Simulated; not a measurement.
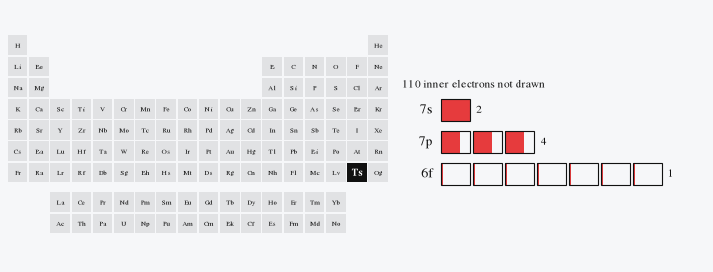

Fig. 1: Left, the place of tennessine in the periodic table; right, the outer shells as the input fills them: a box for each of the 2l + 1 orbitals, shaded by the share of the shell that is filled, with the electron count at the right.

**Run report: Ts, atomic calculation**

System: Ts, configuration [Rn] 5f14 6d10 7s2 7p4 6f1.
Method: scalar-relativistic Kohn-Sham, XLYP, spin-polarised, spherical densities, finite nucleus (a radial solver).

## The input
```
Z 117
configuration [Rn] 5f14 6d10 7s2 7p4 6f1
relativity scalar-relativistic
functional xlyp
spin polarised
nucleus finite rms 6.1289 fm
c 137.035999084
```

Energies in input and log are in hartree, lengths in bohr (the nuclear radius in fm).

## Output
```
1s      1   1.0000       -7985.97584342
2s      1   1.0000       -1664.24984270
2p      1   3.0000       -1206.56017233
3s      1   1.0000        -451.48968619
3p      1   3.0000        -330.18869576
3d      1   5.0000        -263.45437036
4s      1   1.0000        -132.47505992
4p      1   3.0000         -93.31784085
4d      1   5.0000         -67.99083744
4f      1   7.0000         -45.38396838
5s      1   1.0000         -36.43489934
5p      1   3.0000         -23.24259966
5d      1   5.0000         -13.84800229
5f      1   7.0000          -5.37887564
6s      1   1.0000          -7.80618147
6p      1   3.0000          -4.01917577
6d      1   5.0000          -1.37759767
7s      1   1.0000          -1.13739828
7p      1   3.0000          -0.43670381
6f      1   1.0000          -0.01346352
1s      2   1.0000       -7985.97492473
2s      2   1.0000       -1664.24939216
2p      2   3.0000       -1206.55954285
3s      2   1.0000        -451.48912689
3p      2   3.0000        -330.18815366
3d      2   5.0000        -263.45388065
4s      2   1.0000        -132.47432123
4p      2   3.0000         -93.31709449
4d      2   5.0000         -67.99005906
4f      2   7.0000         -45.38322664
5s      2   1.0000         -36.43349176
5p      2   3.0000         -23.24132848
5d      2   5.0000         -13.84645335
5f      2   7.0000          -5.37679132
6s      2   1.0000          -7.80269413
6p      2   3.0000          -4.01593134
6d      2   5.0000          -1.36854072
7s      2   1.0000          -1.11099536
7p      2   1.0000          -0.40072499
6f      2   0.0000          -0.03508968
Etot -52892.39652610259
Ekin 73105.53697345979
Encl -143688.4925894754
Eh 18437.764356977794
Exc -747.2052670647613
err 0.00038635603947285367
it 170
```

## Outcome

```tsv
quantity	value
outcome	not converged
total energy	−52892.3965 hartree
kinetic energy	73105.5370 hartree
electron–nucleus energy	−143688.4926 hartree
Hartree energy	18437.7644 hartree
exchange–correlation energy	−747.205267 hartree
SCF iterations	170
hardware	1 CPU thread, shared host
wall time	5.2 s
```

## Diagnosis

The run did not meet its convergence test in 170 iterations, so its last values are not results.
